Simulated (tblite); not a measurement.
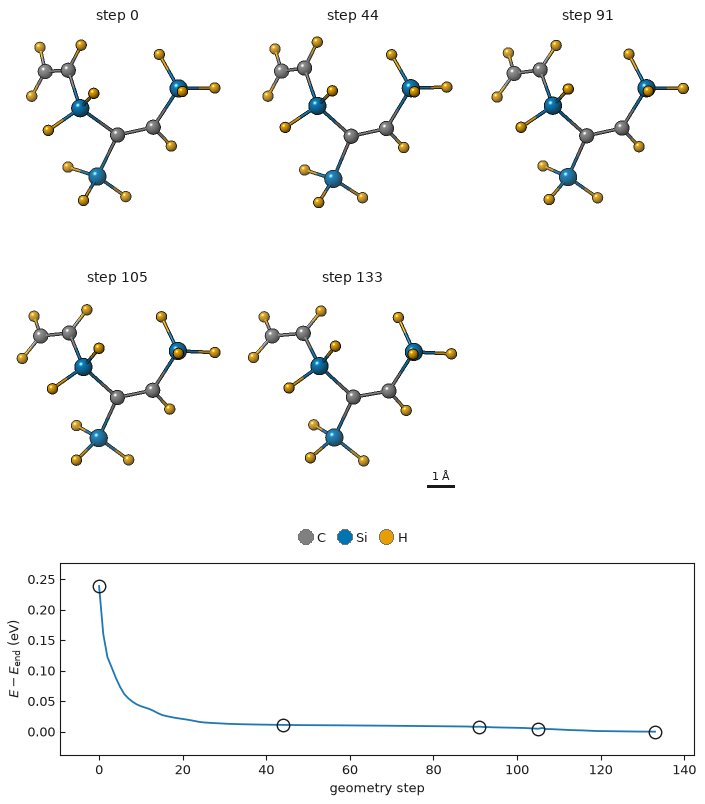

Frames of a relaxation of C4H12Si3, marked on the history of the run. Style: ball-and-stick. Shown at a tilt.

These are results of GFN2-xTB geometry optimisation, gas phase in tblite, not measurements. 

Describe the path.

Over 133 geometry steps the energy falls by 0.239 eV. The largest move after the best rigid fit is that of an H atom, 0.86 Å. By element the largest moves are H 0.86 Å, C 0.37 Å, Si 0.22 Å. Near-neighbour distances that change, for instance: C–Si 1.837 → 1.884 Å, C–Si 1.862 → 1.894 Å, H–Si 1.489 → 1.468 Å, C–C 1.343 → 1.323 Å. Among the angles between lasting bonds that change: Si–C–Si 107.7° → 116.3°, Si–C–C 128.5° → 123.2°, Si–C–H 110.3° → 114.3°. Among other motions, groups turn about C–Si by about 20°. The run took 2.9 s on 1 thread of Intel(R) Xeon(R) Processor @ 2.70GHz, with other jobs on the host. From step 0 to 44: H atoms move most (0.17 Å), energy −0.228 eV. From step 44 to 91: an H atom moves most (0.32 Å), energy −0.003 eV. From step 91 to 105: an H atom moves most (0.24 Å), energy −0.003 eV. From step 105 to 133: an H atom moves most (0.22 Å), energy −0.005 eV.
